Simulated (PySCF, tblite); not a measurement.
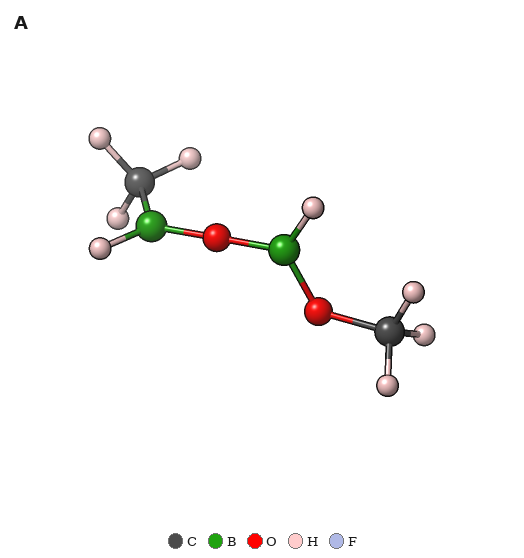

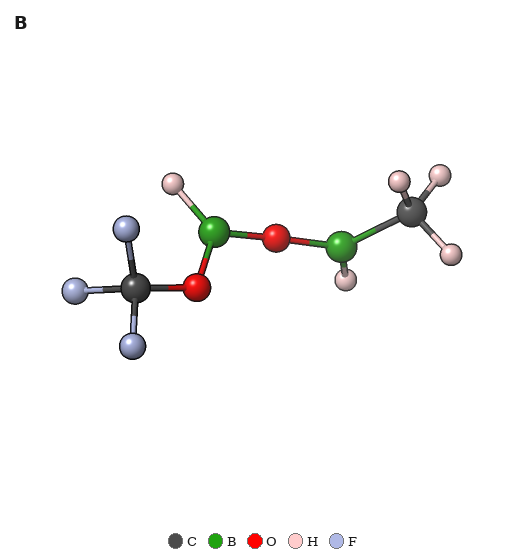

Two related species, optimised with GFN2-xTB; properties computed with PySCF 2.14.0. Both: charge 0, singlet.

Question: What are A and B?

Answer: A is C2H8B2O2 (CBOBOC), B is C2H5B2F3O2 (CBOBOC(F)(F)F).

Compare them. With CAM-B3LYP/def2-SVPD: dipole moment (D), HOMO–LUMO gap (eV), HOMO energy (Kohn–Sham orbital) (eV), lowest vertical singlet excitation (eV), mean static polarisability (bohr³).

```
                               quantity      A       B
                      dipole moment (D)   1.48    2.87
                     HOMO–LUMO gap (eV)  10.40   10.86
   HOMO energy (Kohn–Sham orbital) (eV)  −9.39  −10.41
lowest vertical singlet excitation (eV)   6.31    6.48
     mean static polarisability (bohr³)   62.7    63.4
```

Each is one conformer, and GFN2-xTB frequency runs at these geometries show minima.

The geometry is semi-empirical. Around B such bond lengths and angles can be off by a tenth of an ångström or more and by several degrees, and values that hang on the shape move with them.

Wall-clock times with 14 atoms in the input: TDDFT CAM-B3LYP/def2-SVPD in PySCF (2 runs), 55 s to 2.1 min each. They ran on one thread of Arm Neoverse N1. Each time covers all that its run computed. The hosts were shared, so the times are rough.
